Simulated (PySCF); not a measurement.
**Excited-state calculation, with input and output: CH$_{11}$NOSi$_{3}$**

System: CH$_{11}$NOSi$_{3}$.
Method: TDDFT PBE0/def2-SVP, vertical, IEF-PCM chloroform (non-equilibrium linear response), core orbitals frozen in the response (PySCF 2.14.0).

The geometry comes from this level: GFN2-xTB. It belongs to a series of runs on one base structure; here: solvent chloroform; PBE0/def2-SVP; 1 states; grid level 4; damp 0.3.

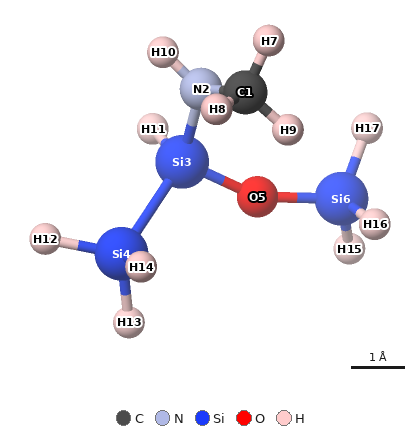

The input geometry (ball-and-stick view, seen at a tilt; atoms are numbered from 1 in the order of the input). Bond lengths as drawn: C–H 1.09 to 1.10 Å, C–N 1.44 Å, H–N 1.01 Å, H–Si 1.46 to 1.47 Å, N–Si 1.73 Å, O–Si 1.61 to 1.63 Å and Si–Si 2.31 Å.

Input
```
{"job": {"kind": "uv", "xc": "PBE0", "basis": "def2-SVP", "solvent": "chloroform", "nstates": 1, "ntriplets": 0, "tda": false, "scf": {"damp": 0.3}, "grid": 4}, "charge": 0, "multiplicity": 1}
C     -0.333175     1.945141     0.760035
N     -0.543770     1.413771    -0.566417
Si    -0.429198    -0.269455    -0.943380
Si    -1.917133    -1.694691     0.092250
O      1.029850    -0.775264    -0.423559
Si     2.573962    -0.629800     0.026291
H     -0.020407     2.989760     0.699673
H     -1.229875     1.887730     1.389431
H      0.461411     1.375165     1.237570
H     -1.223897     1.956157    -1.076634
H     -0.370592    -0.248392    -2.409751
H     -3.215505    -1.684123    -0.599249
H     -1.502083    -3.101485     0.146703
H     -2.230014    -1.329600     1.484734
H      3.200886    -1.872366    -0.415078
H      2.568162    -0.497052     1.485818
H      3.174380     0.546535    -0.599423
```

The first line tells a small driver script what to run in PySCF; the rest is the geometry in Å.

Run on 1 CPU thread, shared host.

Run as:
```bash
OMP_NUM_THREADS=1 python <driver script> task.json out
```

Log
```
damping 0.30 in the first 6 cycles
final grid: 344288 points
cycle   1  E = -1042.1640961205  dE =  3.622e-01  |g| = 7.705e-01  |ddm| = 3.846e+00
cycle   2  E = -1042.2058235177  dE = -4.173e-02  |g| = 6.165e-01  |ddm| = 1.107e+00
cycle   3  E = -1042.2333169068  dE = -2.749e-02  |g| = 4.983e-01  |ddm| = 8.785e-01
cycle   4  E = -1042.2489255640  dE = -1.561e-02  |g| = 4.052e-01  |ddm| = 6.972e-01
cycle   5  E = -1042.2600093090  dE = -1.108e-02  |g| = 3.285e-01  |ddm| = 5.677e-01
cycle   6  E = -1042.2245119730  dE =  3.550e-02  |g| = 5.409e-01  |ddm| = 6.821e-01
cycle   7  E = -1042.1552600445  dE =  6.925e-02  |g| = 8.197e-01  |ddm| = 1.008e+00
cycle   8  E = -1042.2800648585  dE = -1.248e-01  |g| = 1.773e-02  |ddm| = 5.660e-01
cycle   9  E = -1042.2800856114  dE = -2.075e-05  |g| = 1.490e-02  |ddm| = 2.856e-02
cycle  10  E = -1042.2801343309  dE = -4.872e-05  |g| = 7.222e-04  |ddm| = 1.393e-02
cycle  11  E = -1042.2801344713  dE = -1.404e-07  |g| = 1.820e-04  |ddm| = 1.134e-03
cycle  12  E = -1042.2801344796  dE = -8.294e-09  |g| = 6.789e-05  |ddm| = 2.355e-04
cycle  13  E = -1042.2801344807  dE = -1.127e-09  |g| = 1.193e-05  |ddm| = 6.764e-05
cycle  14  E = -1042.2801344808  dE = -2.888e-11  |g| = 2.230e-06  |ddm| = 1.633e-05
converged SCF energy = -1042.2801344808

Static polarisability (au): isotropic 111.003, principal 103.231 108.551 121.228

Singlet excitations
state   eV       nm        f      main configurations
  1   5.4839    226.1   0.01618   H->L 0.92
```

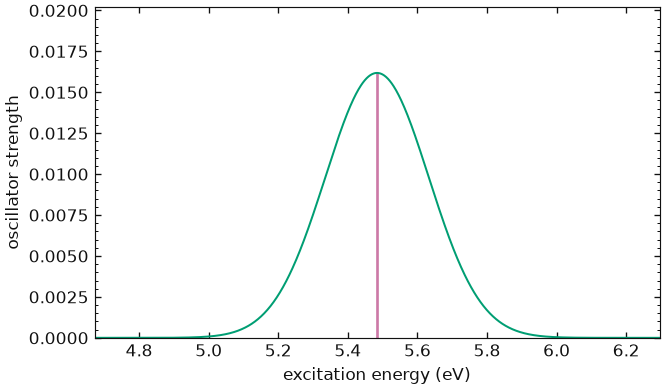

Computed excitations as sticks (degenerate states added up, dark ones marked on the axis), with a Gaussian envelope of 0.35 eV full width at half maximum, scaled to the tallest. Of the 1 states the lowest lies at 5.48 eV (f = 0.016); the strongest line is at 5.48 eV, or 226 nm (f = 0.016).

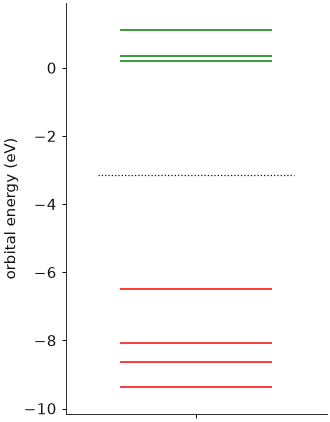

Orbital energies near the frontier; the dotted line parts filled from empty levels, and levels within 0.02 eV of each other stand side by side. Highest filled −6.50 eV, lowest empty 0.19 eV, 6.69 eV apart.

Key numbers

| quantity | value |
| --- | --- |
| outcome | converged |
| total energy | −1042.280134 hartree |
| HOMO | −6.50 eV |
| LUMO | 0.19 eV |
| dipole moment | 1.93 D |
| mean polarisability | 111.00 a.u. |
| lowest excitation | 5.48 eV |
| wall time | 34 s |
| peak memory | 0.92 GiB |

Remarks

Settings chosen away from the usual ones: solvent chloroform; PBE0/def2-SVP; 1 states; grid level 4; damp 0.3.

Hardware: one thread of Arm Neoverse V2. The machine was shared with other jobs.
